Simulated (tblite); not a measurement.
Run report: C₈H₁₉P, geometry relaxation (part 1 of 4)

The run: geometry relaxation of C₈H₁₉P. Method and program: GFN2-xTB geometry optimisation, gas phase (tblite 0.8.0).

It belongs to a series of runs on one base structure; here: PH2 replaced by iBu.

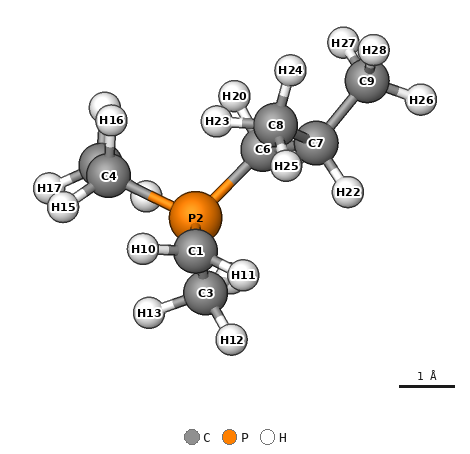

**Figure 1.** The structure as given in the input (ball-and-stick view, seen at a tilt; atoms are numbered from 1 in the order of the input).

## The input
```
{"job": {"kind": "relax", "xc": "GFN2-xTB", "basis": "xTB"}, "charge": 0, "multiplicity": 1}
C     -0.409200    -1.651600     0.876700
P     -0.864600    -0.488400    -0.192900
C     -1.913800    -1.289000    -1.406900
C     -1.854200     0.763100     0.680700
C     -2.600300     1.583300    -0.356900
C      0.541700     0.357800    -0.898100
C      1.884100    -0.279100    -0.600400
C      2.103400    -0.310900     0.905900
C      3.000600     0.564900    -1.163400
H     -0.845700    -1.571400     1.897800
H      0.257800    -2.463200     0.604900
H     -1.705400    -2.382300    -1.452900
H     -2.988800    -1.214500    -1.034600
H     -1.912600    -0.789300    -2.385800
H     -2.542800     0.314000     1.418800
H     -1.122800     1.447500     1.174100
H     -3.667900     1.604300    -0.095500
H     -2.197800     2.606200    -0.442900
H     -2.473900     1.045800    -1.334000
H      0.598700     1.365100    -0.419200
H      0.421300     0.570200    -1.981900
H      1.980700    -1.294800    -0.986900
H      1.208400     0.148700     1.389400
H      2.929100     0.366400     1.151300
H      2.284000    -1.339400     1.259700
H      3.428300     0.114800    -2.064800
H      2.631700     1.607700    -1.355300
H      3.808900     0.641500    -0.415100
```

The first line tells a small driver script what to run in tblite; the rest is the geometry in Å.

Command:
```bash
OMP_NUM_THREADS=1 python <driver script> task.json out
```

## The program's output
```
step      E/eV     max force
  0    -794.96737    2.858
  1    -795.40795    1.397
  2    -795.56055    1.112
  3    -795.66333    1.046
  4    -795.79283    0.786
  5    -795.86436    0.688
  6    -795.92300    0.685
  7    -795.97961    0.764
  8    -796.04473    0.842
  9    -796.11098    0.758
 10    -796.16945    0.501
 11    -796.20420    0.515
 12    -796.23269    0.450
 13    -796.25900    0.366
 14    -796.27816    0.333
 15    -796.29152    0.302
 16    -796.30300    0.427
 17    -796.31847    0.340
 18    -796.34309    0.349
 19    -796.36771    0.250
 20    -796.38715    0.222
 21    -796.40644    0.274
 22    -796.42715    0.334
 23    -796.44385    0.262
 24    -796.45428    0.200
 25    -796.46202    0.202
 26    -796.46994    0.231
 27    -796.48020    0.263
 28    -796.48739    0.230
 29    -796.49240    0.170
 30    -796.49615    0.132
 31    -796.50371    0.154
 32    -796.50843    0.158
 33    -796.51413    0.141
 34    -796.51864    0.120
 35    -796.52444    0.147
 36    -796.53071    0.197
 37    -796.53744    0.202
 38    -796.54424    0.160
 39    -796.55198    0.162
 40    -796.56117    0.201
 41    -796.56969    0.229
 42    -796.57715    0.264
 43    -796.58378    0.195
 44    -796.59171    0.162
 45    -796.59826    0.176
 46    -796.60549    0.186
 47    -796.61115    0.134
 48    -796.61730    0.158
 49    -796.62212    0.182
 50    -796.62630    0.177
 51    -796.63012    0.132
 52    -796.63493    0.113
 53    -796.63777    0.112
 54    -796.64226    0.119
 55    -796.64608    0.136
 56    -796.65094    0.145
 57    -796.65670    0.173
 58    -796.66339    0.170
 59    -796.66959    0.264
 60    -796.67458    0.182
 61    -796.68278    0.151
 62    -796.69075    0.155
 63    -796.69975    0.168
 64    -796.70590    0.180
 65    -796.71143    0.139
 66    -796.71767    0.125
 67    -796.72347    0.127
 68    -796.72883    0.166
 69    -796.73408    0.174
 70    -796.73974    0.147
 71    -796.74542    0.160
 72    -796.74885    0.215
 73    -796.75348    0.146
 74    -796.75631    0.093
 75    -796.75967    0.104
 76    -796.76227    0.110
 77    -796.76528    0.098
 78    -796.76789    0.103
 79    -796.77063    0.095
 80    -796.77323    0.110
 81    -796.77590    0.092
 82    -796.77839    0.120
 83    -796.78085    0.111
 84    -796.78332    0.115
 85    -796.78635    0.090
 86    -796.78890    0.101
 87    -796.79145    0.090
 88    -796.79285    0.054
 89    -796.79381    0.057
 90    -796.79465    0.065
 91    -796.79546    0.062
 92    -796.79613    0.056
 93    -796.79663    0.044
 94    -796.79702    0.038
 95    -796.79740    0.045
 96    -796.79776    0.051
 97    -796.79811    0.045
 98    -796.79847    0.034
 99    -796.79885    0.040
100    -796.79923    0.045
101    -796.79958    0.047
102    -796.79993    0.034
103    -796.80028    0.036
104    -796.80062    0.033
105    -796.80095    0.035
106    -796.80130    0.037
107    -796.80172    0.043
108    -796.80218    0.047
109    -796.80260    0.041
110    -796.80290    0.041
111    -796.80315    0.035
112    -796.80342    0.031
113    -796.80371    0.031
114    -796.80400    0.033
115    -796.80428    0.040
116    -796.80460    0.051
117    -796.80497    0.046
118    -796.80537    0.035
119    -796.80580    0.041
120    -796.80626    0.046
121    -796.80677    0.046
122    -796.80728    0.053
123    -796.80773    0.046
124    -796.80816    0.038
125    -796.80863    0.053
126    -796.80916    0.055
127    -796.80973    0.056
128    -796.81024    0.045
129    -796.81067    0.058
130    -796.81109    0.055
131    -796.81172    0.046
132    -796.81235    0.053
133    -796.81300    0.046
134    -796.81370    0.050
135    -796.81447    0.050
136    -796.81524    0.044
137    -796.81587    0.047
138    -796.81630    0.047
139    -796.81666    0.037
140    -796.81699    0.032
141    -796.81727    0.029
142    -796.81748    0.029
143    -796.81770    0.035
144    -796.81803    0.036
145    -796.81848    0.042
146    -796.81900    0.043
147    -796.81954    0.044
148    -796.82002    0.040
149    -796.82042    0.035
150    -796.82077    0.033
151    -796.82107    0.030
152    -796.82138    0.033
153    -796.82172    0.033
154    -796.82209    0.033
155    -796.82245    0.037
156    -796.82274    0.044
157    -796.82297    0.029
158    -796.82317    0.024
159    -796.82335    0.024
160    -796.82352    0.028
161    -796.82371    0.031
162    -796.82396    0.037
163    -796.82424    0.044
164    -796.82453    0.040
165    -796.82486    0.038
166    -796.82528    0.053
167    -796.82576    0.051
168    -796.82622    0.050
169    -796.82662    0.046
170    -796.82704    0.045
171    -796.82751    0.045
172    -796.82793    0.041
173    -796.82827    0.041
174    -796.82857    0.038
175    -796.82885    0.033
176    -796.82909    0.031
177    -796.82930    0.028
178    -796.82946    0.025
179    -796.82967    0.031
180    -796.82989    0.039
181    -796.83012    0.037
182    -796.83032    0.034
183    -796.83052    0.031
184    -796.83074    0.031
185    -796.83098    0.037
186    -796.83125    0.031
187    -796.83157    0.041
188    -796.83198    0.055
189    -796.83245    0.060
190    -796.83298    0.064
191    -796.83346    0.058
192    -796.83392    0.050
193    -796.83430    0.047
194    -796.83470    0.045
195    -796.83505    0.035
196    -796.83535    0.050
197    -796.83573    0.046
198    -796.83633    0.038
199    -796.83671    0.032
200    -796.83700    0.036
201    -796.83729    0.032
202    -796.83757    0.040
203    -796.83781    0.034
204    -796.83799    0.033
205    -796.83814    0.033
206    -796.83828    0.021
207    -796.83844    0.022
208    -796.83859    0.030
209    -796.83874    0.032
210    -796.83891    0.029
211    -796.83909    0.026
212    -796.83926    0.023
213    -796.83940    0.022
214    -796.83952    0.020
215    -796.83964    0.025
216    -796.83975    0.026
217    -796.83985    0.022
218    -796.83993    0.016
219    -796.84001    0.018
220    -796.84009    0.019
221    -796.84019    0.021
222    -796.84029    0.020
223    -796.84037    0.019
224    -796.84044    0.018
225    -796.84054    0.022
226    -796.84067    0.024
227    -796.84080    0.020
228    -796.84091    0.020
229    -796.84099    0.017
230    -796.84107    0.024
231    -796.84115    0.022
232    -796.84121    0.016
233    -796.84126    0.014
234    -796.84132    0.013
235    -796.84138    0.016
236    -796.84143    0.012
237    -796.84146    0.008
```

## Trajectory as extended XYZ (Å, eV, eV/Å), 29 of the 238 frames kept, from step=0 to step=237
```
28
Properties=species:S:1:pos:R:3:forces:R:3 step=0 energy=-794.96737
C    -0.4092   -1.6516    0.8767   -0.3980  -1.2070   2.2550
P    -0.8646   -0.4884   -0.1929   -0.3340  -1.2250   2.5610
C    -1.9138   -1.2890   -1.4069   -2.0590  -0.0510  -1.5790
C    -1.8542    0.7631    0.6807    0.4490   0.8070   0.1970
C    -2.6003    1.5833   -0.3569   -0.3970  -0.1390  -0.8600
C     0.5417    0.3578   -0.8981    0.5710   1.8480  -1.7330
C     1.8841   -0.2791   -0.6004    0.2810  -0.3870   0.4560
C     2.1034   -0.3109    0.9059   -0.4910   0.4830   0.9490
C     3.0006    0.5649   -1.1634    0.6540   1.0170  -0.5950
H    -0.8457   -1.5714    1.8978    0.6670  -0.3090  -0.9850
H     0.2578   -2.4632    0.6049   -0.3170   0.3680   0.2150
H    -1.7054   -2.3823   -1.4529    0.2100   0.9440  -0.1260
H    -2.9888   -1.2145   -1.0346    1.1400  -0.0750  -0.1930
H    -1.9126   -0.7893   -2.3858    0.0180  -0.5630  -0.1800
H    -2.5428    0.3140    1.4188    0.5960   0.0320  -0.3020
H    -1.1228    1.4475    1.1741   -0.4720  -0.6900   0.1670
H    -3.6679    1.6043   -0.0955    0.3380   0.2860  -0.3570
H    -2.1978    2.6062   -0.4429   -0.3680  -0.4800  -0.0290
H    -2.4739    1.0458   -1.3340   -0.4000   0.9410   0.6140
H     0.5987    1.3651   -0.4192   -0.2420  -0.4090  -0.1820
H     0.4213    0.5702   -1.9819    0.1200  -0.2220   0.1970
H     1.9807   -1.2948   -0.9869   -0.3230  -0.0110  -0.1510
H     1.2084    0.1487    1.3894    0.7140  -0.8070   0.0090
H     2.9291    0.3664    1.1513   -0.0420  -0.5270   0.3320
H     2.2840   -1.3394    1.2597   -0.1150   0.8170   0.1080
H     3.4283    0.1148   -2.0648   -0.1650   0.4350  -0.0060
H     2.6317    1.6077   -1.3553    0.5280  -0.9040  -0.0830
H     3.8089    0.6415   -0.4151   -0.1600   0.0240  -0.6990
28
Properties=species:S:1:pos:R:3:forces:R:3 step=8 energy=-796.04473
C    -0.5937   -1.8495    0.9903   -0.3190  -0.5060   0.1500
P    -0.8434   -0.5719   -0.0967   -0.2680  -0.2720   0.5360
C    -1.9333   -1.2305   -1.4618   -0.1450  -0.3250  -0.1690
C    -1.8320    0.7717    0.6616   -0.3190   0.2990  -0.0640
C    -2.6209    1.6015   -0.3797    0.0060   0.0390   0.0050
C     0.5444    0.3868   -0.9264    0.2890   0.2400   0.0270
C     1.9069   -0.2287   -0.5812    0.2540   0.0520   0.1760
C     2.1053   -0.2729    0.9541    0.0380  -0.0330   0.0780
C     3.0506    0.5860   -1.2271   -0.0030   0.1000  -0.0080
H    -0.7415   -1.6824    2.0686    0.3350   0.2450  -0.7330
H     0.2456   -2.5072    0.7319   -0.3830   0.3110   0.1540
H    -1.6556   -2.2833   -1.5366    0.0560  -0.0330   0.0520
H    -2.9660   -1.2097   -1.0762    0.3720   0.0350  -0.0530
H    -1.9250   -0.8317   -2.4808    0.1850   0.2790   0.2840
H    -2.4942    0.2993    1.3984    0.0040  -0.0430  -0.2420
H    -1.1464    1.4023    1.2482   -0.1160  -0.0810  -0.2120
H    -3.6885    1.6613   -0.1361    0.3170  -0.0380   0.0610
H    -2.2415    2.6254   -0.4554   -0.0330  -0.2200   0.1100
H    -2.5463    1.1569   -1.3780    0.0300   0.1080   0.2800
H     0.5241    1.3845   -0.4859   -0.0710   0.1570   0.0110
H     0.4302    0.5072   -2.0037   -0.0800  -0.2010  -0.0850
H     1.9103   -1.2466   -0.9831    0.1330  -0.0330   0.0840
H     1.2176    0.0863    1.4817    0.1750   0.0520  -0.1480
H     2.9618    0.3284    1.2675   -0.1870   0.0120  -0.0760
H     2.2834   -1.2852    1.3180    0.0220   0.0580  -0.1690
H     3.4152    0.1701   -2.1706   -0.2350  -0.0330   0.1780
H     2.7082    1.6045   -1.4253    0.0910  -0.0800   0.0320
H     3.9038    0.6548   -0.5441   -0.1510  -0.0870  -0.2600
28
Properties=species:S:1:pos:R:3:forces:R:3 step=17 energy=-796.31847
C    -0.7628   -1.9435    0.9990    0.1940   0.1690   0.1320
P    -0.8519   -0.6123   -0.0783   -0.2150   0.0090   0.2630
C    -1.8810   -1.2545   -1.4526    0.0760  -0.0230  -0.0210
C    -1.8565    0.7474    0.6458   -0.1920   0.1820  -0.0180
C    -2.6208    1.6114   -0.3738    0.0400   0.0070   0.0370
C     0.5406    0.3852   -0.8945    0.2200  -0.0140  -0.0400
C     1.9164   -0.2015   -0.5564    0.1650  -0.0250   0.0280
C     2.1216   -0.2524    0.9677    0.0170  -0.0140  -0.0090
C     3.0420    0.5961   -1.2436   -0.0590  -0.0310  -0.0060
H    -0.6434   -1.5617    2.0227    0.1290  -0.0950  -0.1180
H     0.1218   -2.5376    0.7218   -0.3160  -0.0590   0.1060
H    -1.6099   -2.3006   -1.5708    0.0920  -0.0340  -0.0780
H    -2.9058   -1.2293   -1.0779    0.0280   0.0180  -0.0790
H    -1.7984   -0.7308   -2.3992   -0.0080   0.0400  -0.0840
H    -2.5509    0.2733    1.3474    0.0920  -0.0640  -0.0640
H    -1.1781    1.3786    1.2316   -0.0560  -0.1330   0.0360
H    -3.6780    1.6777   -0.1055    0.1750  -0.0080  -0.0670
H    -2.2225    2.6267   -0.4104   -0.0260  -0.1260   0.0200
H    -2.5478    1.1905   -1.3759   -0.0580   0.0860   0.0900
H     0.5029    1.4097   -0.5221   -0.0640   0.0480   0.0100
H     0.4052    0.4064   -1.9737   -0.0370  -0.0100  -0.1580
H     1.9517   -1.2256   -0.9445   -0.0430  -0.0130   0.0340
H     1.2278    0.0990    1.4805    0.0610   0.0210   0.0490
H     2.9666    0.3571    1.2849   -0.1000   0.0270  -0.0230
H     2.3103   -1.2737    1.2907    0.0160   0.0480   0.0530
H     3.3099    0.1447   -2.1987   -0.0540   0.1030   0.0330
H     2.7331    1.6254   -1.4235    0.0270  -0.0310   0.0270
H     3.9370    0.6216   -0.6188   -0.1050  -0.0780  -0.1530
28
Properties=species:S:1:pos:R:3:forces:R:3 step=25 energy=-796.46202
C    -0.8235   -1.8647    1.1169   -0.1100  -0.1540  -0.0710
P    -0.8545   -0.6237   -0.0492   -0.0590  -0.0030   0.1060
C    -1.7896   -1.2623   -1.4830    0.0010   0.0300   0.0630
C    -1.9009    0.7199    0.6435   -0.0430   0.0810   0.0080
C    -2.6158    1.6399   -0.3553    0.0250  -0.0130  -0.0040
C     0.5358    0.3661   -0.8945    0.1870  -0.0620   0.0190
C     1.9192   -0.1922   -0.5345    0.1400   0.0000   0.0460
C     2.1478   -0.2115    0.9888   -0.0240   0.0830   0.0470
C     3.0116    0.5886   -1.2850   -0.0030  -0.0180  -0.0330
H    -0.4528   -1.5188    2.0793    0.0310   0.0330  -0.0010
H    -0.2374   -2.7108    0.7576    0.0020  -0.0120   0.0180
H    -1.4695   -2.2826   -1.6842   -0.0020   0.0450  -0.0130
H    -2.8334   -1.2674   -1.1763   -0.0630  -0.1280  -0.0260
H    -1.6685   -0.6401   -2.3663    0.0120  -0.0680  -0.0750
H    -2.6134    0.1885    1.2817   -0.0060   0.0030  -0.0590
H    -1.2535    1.3005    1.3070   -0.0460   0.0210   0.0360
H    -3.6713    1.7279   -0.0996    0.0870   0.0690   0.0380
H    -2.1784    2.6372   -0.3575   -0.0310  -0.0450   0.0260
H    -2.5681    1.2612   -1.3740    0.0620  -0.0430   0.0410
H     0.4604    1.4140   -0.5929    0.0630  -0.0370  -0.0180
H     0.3999    0.2961   -1.9746    0.0310   0.1140  -0.0460
H     1.9677   -1.2327   -0.8797   -0.0930   0.0440  -0.0240
H     1.2616    0.1222    1.5207   -0.1430   0.0400  -0.0260
H     2.9599    0.4385    1.3042    0.0870   0.0260  -0.1470
H     2.3670   -1.2210    1.3338    0.0530   0.0860  -0.0330
H     3.1454    0.1927   -2.2887   -0.0750  -0.0120  -0.0700
H     2.7599    1.6433   -1.3836   -0.0410  -0.0060   0.1410
H     3.9737    0.5184   -0.7827   -0.0430  -0.0720   0.0580
28
Properties=species:S:1:pos:R:3:forces:R:3 step=34 energy=-796.51864
C    -0.8769   -1.8642    1.1330    0.0720  -0.0670  -0.0210
P    -0.8665   -0.6258   -0.0407   -0.0200  -0.0180   0.0030
C    -1.7738   -1.2709   -1.4906    0.0280  -0.0390  -0.0300
C    -1.9153    0.7174    0.6651   -0.0360   0.0010  -0.0530
C    -2.5846    1.6567   -0.3422   -0.0230   0.0140   0.0360
C     0.5402    0.3515   -0.8979    0.1100   0.0130   0.0250
C     1.9130   -0.2159   -0.5344    0.0960   0.0090   0.0260
C     2.1599   -0.1522    0.9783   -0.0130  -0.0050   0.0670
C     2.9920    0.5626   -1.2903    0.0190   0.0000  -0.0590
H    -0.3982   -1.5286    2.0512   -0.0700   0.0130   0.0970
H    -0.3841   -2.7699    0.7789    0.0180   0.0410  -0.0940
H    -1.3869   -2.2633   -1.7068    0.0460  -0.0780   0.0370
H    -2.8277   -1.3653   -1.2362    0.0070   0.0330   0.0330
H    -1.6386   -0.6493   -2.3721   -0.0930   0.0500  -0.0230
H    -2.6611    0.1546    1.2357    0.0130   0.0280  -0.0250
H    -1.3199    1.2831    1.3899   -0.0050  -0.0800  -0.0590
H    -3.6339    1.7842   -0.0851   -0.0130   0.0380  -0.0030
H    -2.1276    2.6442   -0.3391    0.0720  -0.0620  -0.0520
H    -2.5426    1.2565   -1.3534    0.0390   0.0520   0.0520
H     0.5043    1.3961   -0.5831   -0.0990   0.0320   0.0310
H     0.4307    0.3186   -1.9841   -0.1060   0.0040   0.0260
H     1.9459   -1.2634   -0.8557    0.0000   0.0050   0.0210
H     1.2633    0.1781    1.4950   -0.0570   0.0410   0.0570
H     2.9658    0.5346    1.2266   -0.0350   0.0520  -0.0360
H     2.4250   -1.1297    1.3698    0.0330  -0.0330   0.0250
H     3.0321    0.2529   -2.3314   -0.0060   0.0340  -0.0590
H     2.7696    1.6285   -1.2588    0.0690  -0.0040   0.0260
H     3.9752    0.4064   -0.8498   -0.0450  -0.0730  -0.0480
```

Timing: the GFN2-xTB geometry optimisation behind this (28 atoms in its input) took 2.1 s of wall time on one thread of Arm Neoverse V2, with a peak memory of 0.19 GiB. The host was shared with other jobs.
